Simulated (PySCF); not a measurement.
# Run report: CO, single-point calculation

The run: single-point calculation of CO. Method and program: RHF/6-311++g** (PySCF 2.14.0).

Some settings of this run were made unusual or wrong on purpose.

Figures and captions count atoms from 1; PySCF's output counts them from 0.

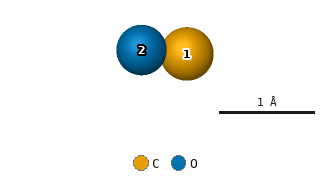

Fig. 1: The input geometry (ball-and-stick view, seen at an oblique angle; atoms are numbered from 1 in the order of the input).

**Input file**
```python
from pyscf import gto, scf

mol = gto.M(
    atom='C 0 0 0; O 0 0 0.5',
    basis='6-311++g**',
    charge=0,
    spin=0,
    verbose=4,
)
mf = scf.RHF(mol)
mf.kernel()
mf.analyze()
print('orbital energies (hartree):', mf.mo_energy[..., max(0, mol.nelec[1]-3):mol.nelec[0]+3].round(4))
```

Run on 1 CPU thread, shared host.

Launch command:
```bash
OMP_NUM_THREADS=1 python input.py
```

**Output**
```
PySCF version 2.14.0

[INPUT] verbose = 4
[INPUT] num. atoms = 2
[INPUT] num. electrons = 14
[INPUT] charge = 0
[INPUT] spin (= nelec alpha-beta = 2S) = 0
[INPUT] symmetry False subgroup None
[INPUT] Mole.unit = angstrom
[INPUT] Symbol           X                Y                Z      unit          X                Y                Z       unit  Magmom
[INPUT]  1 C      0.000000000000   0.000000000000   0.000000000000 AA    0.000000000000   0.000000000000   0.000000000000 Bohr   0.0
[INPUT]  2 O      0.000000000000   0.000000000000   0.500000000000 AA    0.000000000000   0.000000000000   0.944863062283 Bohr   0.0

nuclear repulsion = 50.80101224832
number of shells = 20
number of NR pGTOs = 70
number of NR cGTOs = 44
basis = 6-311++g**
ecp = {}

******** <class 'pyscf.scf.hf.RHF'> ********
method = RHF
initial guess = minao
damping factor = 0
level_shift factor = 0
DIIS = <class 'pyscf.scf.diis.CDIIS'>
diis_start_cycle = 1
diis_space = 8
diis_damp = 0
SCF conv_tol = 1e-09
SCF conv_tol_grad = None
SCF max_cycles = 50
direct_scf = True
direct_scf_tol = 1e-13
Set gradient conv threshold to 3.16228e-05
Initial guess from minao.
init E= -112.307753323762
  HOMO = -0.529509255958441  LUMO = 0.0597753709514149  gap/eV = 16.03525
cycle= 1 E= -107.04771503651  delta_E= 5.26  |g|= 1.19  |ddm|= 2.55
  HOMO = -0.341093221272139  LUMO = 0.0696670661188676  gap/eV = 11.17736
cycle= 2 E= -107.186948491021  delta_E= -0.139  |g|= 0.491  |ddm|= 1.93
  HOMO = -0.447499166386045  LUMO = 0.0649539477758445  gap/eV = 13.94456
cycle= 3 E= -107.215709436823  delta_E= -0.0288  |g|= 0.0497  |ddm|= 0.355
  HOMO = -0.449071384471658  LUMO = 0.0649013079926597  gap/eV = 13.98591
cycle= 4 E= -107.216378491518  delta_E= -0.000669  |g|= 0.00708  |ddm|= 0.0893
  HOMO = -0.44771728084714  LUMO = 0.0646044067443157  gap/eV = 13.94098
cycle= 5 E= -107.216397184405  delta_E= -1.87e-05  |g|= 0.00205  |ddm|= 0.0128
  HOMO = -0.448222628729635  LUMO = 0.0645536293795566  gap/eV = 13.95335
cycle= 6 E= -107.216398116995  delta_E= -9.33e-07  |g|= 0.000318  |ddm|= 0.00329
  HOMO = -0.448263645011664  LUMO = 0.0645436360833465  gap/eV = 13.95420
cycle= 7 E= -107.216398179995  delta_E= -6.3e-08  |g|= 6.61e-05  |ddm|= 0.000863
  HOMO = -0.448268439833488  LUMO = 0.064540891360128  gap/eV = 13.95425
cycle= 8 E= -107.216398182508  delta_E= -2.51e-09  |g|= 1.03e-05  |ddm|= 0.000183
  HOMO = -0.448266485125234  LUMO = 0.064540837367943  gap/eV = 13.95420
cycle= 9 E= -107.21639818256  delta_E= -5.17e-11  |g|= 1.2e-06  |ddm|= 2.95e-05
  HOMO = -0.448266393869371  LUMO = 0.0645408371018235  gap/eV = 13.95420
```

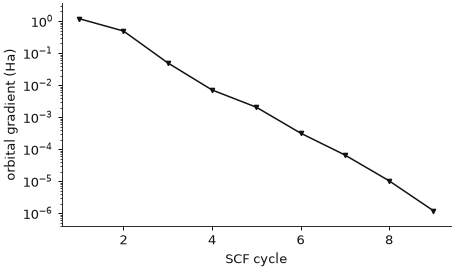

Fig. 2: Convergence of the self-consistent field: orbital gradient against the SCF cycle. The residual falls at every step.

```
Extra cycle  E= -107.21639818256  delta_E= -6.25e-13  |g|= 4.07e-07  |ddm|= 2.9e-06
converged SCF energy = -107.21639818256
**** SCF Summaries ****
Total Energy =                        -107.216398182560198
Nuclear Repulsion Energy =              50.801012248320006
One-electron Energy =                 -240.421386401435058
Two-electron Energy =                   82.403975970554839
Two-electron Coulomb Energy =           97.189140468365309
DFT Exchange-Correlation Energy =      -14.785164497810470
HOMO-LUMO gap [eV] =                    13.954195515804477
**** MO energy ****
MO #1   energy= -20.9831095005052  occ= 2
MO #2   energy= -11.7692600377644  occ= 2
MO #3   energy= -1.50226243177488  occ= 2
MO #4   energy= -1.24970862091244  occ= 2
MO #5   energy= -1.24970862091241  occ= 2
MO #6   energy= -0.604401407195908 occ= 2
MO #7   energy= -0.448266393869371 occ= 2
MO #8   energy= 0.0645408371018235 occ= 0
MO #9   energy= 0.0898777998772177 occ= 0
MO #10  energy= 0.0898777998772232 occ= 0
MO #11  energy= 0.119724489227238  occ= 0
MO #12  energy= 0.267372380996043  occ= 0
MO #13  energy= 0.26737238099606   occ= 0
MO #14  energy= 0.300973069341978  occ= 0
MO #15  energy= 0.311639985060013  occ= 0
MO #16  energy= 0.424378318584098  occ= 0
MO #17  energy= 0.424378318584112  occ= 0
MO #18  energy= 0.561357991487085  occ= 0
MO #19  energy= 0.889044757083864  occ= 0
MO #20  energy= 0.889044757083875  occ= 0
MO #21  energy= 0.907188264668554  occ= 0
MO #22  energy= 1.2330590045317    occ= 0
MO #23  energy= 1.2905034852534    occ= 0
MO #24  energy= 1.29050348525341   occ= 0
MO #25  energy= 1.46687062317951   occ= 0
MO #26  energy= 1.46687062317953   occ= 0
MO #27  energy= 1.7600415633837    occ= 0
MO #28  energy= 2.14337131658456   occ= 0
MO #29  energy= 2.35218827304478   occ= 0
MO #30  energy= 2.35218827304481   occ= 0
MO #31  energy= 2.75085595202023   occ= 0
MO #32  energy= 2.81867935616336   occ= 0
MO #33  energy= 2.81867935616339   occ= 0
MO #34  energy= 3.56204835806997   occ= 0
MO #35  energy= 3.56204835807003   occ= 0
MO #36  energy= 4.46104248781126   occ= 0
MO #37  energy= 4.95916233696385   occ= 0
MO #38  energy= 4.9591623369639    occ= 0
MO #39  energy= 5.32347512628929   occ= 0
MO #40  energy= 6.25137821782763   occ= 0
MO #41  energy= 6.25137821782775   occ= 0
MO #42  energy= 7.01966599980349   occ= 0
MO #43  energy= 29.3109527923804   occ= 0
MO #44  energy= 52.5633072514997   occ= 0
 ** Mulliken pop on meta-lowdin orthogonal AOs  **
 ** Mulliken pop  **
pop of  0 C 1s            1.99815
pop of  0 C 2s            1.29793
pop of  0 C 3s            0.00672
pop of  0 C 4s            0.00343
pop of  0 C 5s            0.00531
pop of  0 C 2px           0.52968
pop of  0 C 2py           0.52968
pop of  0 C 2pz           1.43229
pop of  0 C 3px           0.08408
pop of  0 C 3py           0.08408
pop of  0 C 3pz           0.02823
pop of  0 C 4px           0.01774
pop of  0 C 4py           0.01774
pop of  0 C 4pz           0.02345
pop of  0 C 5px           0.00035
pop of  0 C 5py           0.00035
pop of  0 C 5pz           0.00174
pop of  0 C 3dxy          0.00000
pop of  0 C 3dyz          0.00014
pop of  0 C 3dz^2         0.00147
pop of  0 C 3dxz          0.00014
pop of  0 C 3dx2-y2       0.00000
pop of  1 O 1s            1.99980
pop of  1 O 2s            1.24861
pop of  1 O 3s            0.00305
pop of  1 O 4s            0.00276
pop of  1 O 5s            0.00195
pop of  1 O 2px           1.24907
pop of  1 O 2py           1.24907
pop of  1 O 2pz           1.92624
pop of  1 O 3px           0.08011
pop of  1 O 3py           0.08011
pop of  1 O 3pz           0.00710
pop of  1 O 4px           0.00400
pop of  1 O 4py           0.00400
pop of  1 O 4pz           0.00213
pop of  1 O 5px           0.00020
pop of  1 O 5py           0.00020
pop of  1 O 5pz           0.00819
pop of  1 O 3dxy          0.00000
pop of  1 O 3dyz          0.03463
pop of  1 O 3dz^2         0.00144
pop of  1 O 3dxz          0.03463
pop of  1 O 3dx2-y2       0.00000
 ** Mulliken atomic charges  **
charge of    0C =     -0.06271
charge of    1O =      0.06271
Dipole moment(X, Y, Z, Debye): -0.00000, -0.00000,  1.53333
orbital energies (hartree): [-1.2497 -0.6044 -0.4483  0.0645  0.0899  0.0899]
```

**What the run reported**

- outcome: converged
- SCF energy: −107.216398 hartree
- dipole moment: 1.53 D
- wall time: 0.69 s

**What went wrong**

Some settings of this run were drawn to be unusual or wrong. It converged; results that depend on the unusual settings are not reference values.

Hardware used: one thread of Arm Neoverse V2. The machine was shared with other jobs.
